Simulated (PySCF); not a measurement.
## EPR calculation, with input and output: CH$_{8}$NO$_{2}$Si$_{2}$

The run: EPR calculation of CH$_{8}$NO$_{2}$Si$_{2}$, multiplicity 2, SMILES C[Si](N)([SiH3])O[O]. Method and program: UKS BHandHLYP, pcH-1 on C H N O Si, non-relativistic, mean-field spin-orbit, GIAO (PySCF 2.14.0).

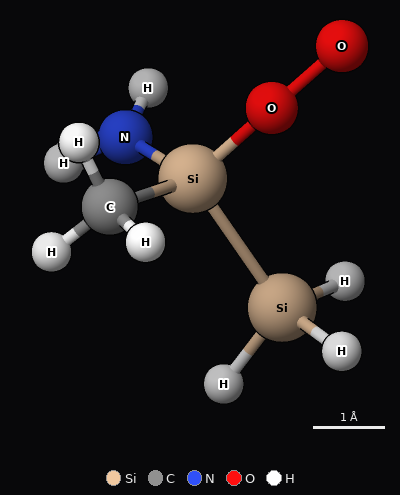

Figure 1. The structure (ball-and-stick view, seen at a tilt).

## The input
```
{"job": {"kind": "epr", "basis": "pcH-1", "xc": "BHandHLYP"}, "charge": 0, "multiplicity": 2}
Si     0.275410     0.185197     0.219095
Si    -0.266580    -0.800408    -1.854004
C     -0.696972    -0.529978     1.720909
N     -0.052569     1.883805     0.123609
O      1.812238    -0.181483     0.370889
O      3.152203    -0.360387     0.354870
H     -1.668493    -0.590286    -2.232322
H      0.521700    -0.233435    -2.947843
H     -0.063415    -2.247837    -1.920018
H     -1.752817    -0.249561     1.688637
H     -0.652599    -1.621030     1.767272
H     -0.291123    -0.152898     2.664319
H     -0.943224     2.338418     0.235706
H      0.626243     2.559883    -0.191118
```

The first line tells a small driver script what to run in PySCF; the rest is the geometry in Å.

Launched with:
```bash
OMP_NUM_THREADS=1 python <driver script> task.json out
```

## What the program printed
```
UKS, coarse grid
  cycle   1  E = -826.60492091  |g| = 5.55e-01
  cycle   2  E = -825.11591822  |g| = 1.79e+00
  cycle   3  E = -826.81231429  |g| = 2.38e-01
  cycle   4  E = -826.83174069  |g| = 2.14e-01
  cycle   5  E = -826.84482374  |g| = 1.18e-01
  cycle   6  E = -826.85412809  |g| = 4.36e-02
  cycle   7  E = -826.85524312  |g| = 1.24e-02
  cycle   8  E = -826.85542351  |g| = 6.40e-03
  cycle   9  E = -826.85547958  |g| = 4.43e-03
  cycle  10  E = -826.85550782  |g| = 1.84e-03
  cycle  11  E = -826.85551423  |g| = 7.80e-04
UKS, final grid
  cycle   1  E = -826.85552843  |g| = 6.36e-04
  cycle   2  E = -826.85552891  |g| = 5.54e-04
  cycle   3  E = -826.85552921  |g| = 2.88e-04
  cycle   4  E = -826.85552990  |g| = 2.54e-04
  cycle   5  E = -826.85553013  |g| = 2.28e-04
  cycle   6  E = -826.85553063  |g| = 2.21e-04
  cycle   7  E = -826.85553149  |g| = 2.11e-04
  cycle   8  E = -826.85553348  |g| = 1.90e-04
  cycle   9  E = -826.85553880  |g| = 1.43e-04
  cycle  10  E = -826.85553830  |g| = 9.01e-05
  cycle  11  E = -826.85553938  |g| = 1.00e-04
  cycle  12  E = -826.85553939  |g| = 4.52e-05
  cycle  13  E = -826.85553940  |g| = 6.81e-06
E = -826.85553940 Eh   <S^2> = 0.7555 (exact 0.7500)
g shifts (ppm)      1          2          3
  rmc          -343       -343       -343
  gc            -16         64         63
  oz_so         -41       5276     114001
  total        -401       4997     113721
hyperfine (MHz)  atom isotope    a_iso     a_fc   dipolar eigenvalues
    0  29Si      17.71      17.71     -1.50     -0.60      2.10
    1  29Si     -21.81     -21.81     -5.55      2.73      2.82
    2   13C       9.19       9.19     -1.22     -0.97      2.19
    3   14N      -0.32      -0.32     -0.22     -0.04      0.26
    4   17O     -32.93     -32.93    -82.38     39.50     42.88
    5   17O     -77.51     -77.51   -264.90    131.20    133.71
    6    1H       6.38       6.38     -0.85     -0.45      1.29
    7    1H      -0.91      -0.91     -1.35     -0.89      2.24
    8    1H      -0.41      -0.41     -1.20     -0.84      2.04
    9    1H       0.62       0.62     -1.11     -0.77      1.88
   10    1H      -0.75      -0.75     -1.47     -0.97      2.44
   11    1H      -0.99      -0.99     -1.73     -0.99      2.72
   12    1H      -0.59      -0.59     -0.82     -0.71      1.53
   13    1H      -0.08      -0.08     -1.55     -1.42      2.97
```

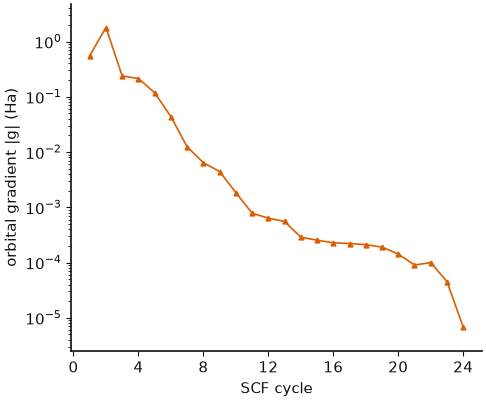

Figure 2. Convergence of the self-consistent field: orbital gradient |g| against the SCF cycle. All cycles printed in the log are drawn one after another.

## Key numbers

```csv
quantity,value
outcome,converged
total energy,−826.855539 hartree
⟨S²⟩,0.756
isotropic g,2.0418
hardware,"1 CPU thread, shared host"
wall time,96 s
peak memory,0.76 GiB
```

## Remarks

Checks after the run noted: orbitally degenerate or nearly so: second-order g, spin-orbit hyperfine and D do not apply.

Hardware used: one thread of Intel Xeon Platinum 8259CL. The machine was shared with other jobs.
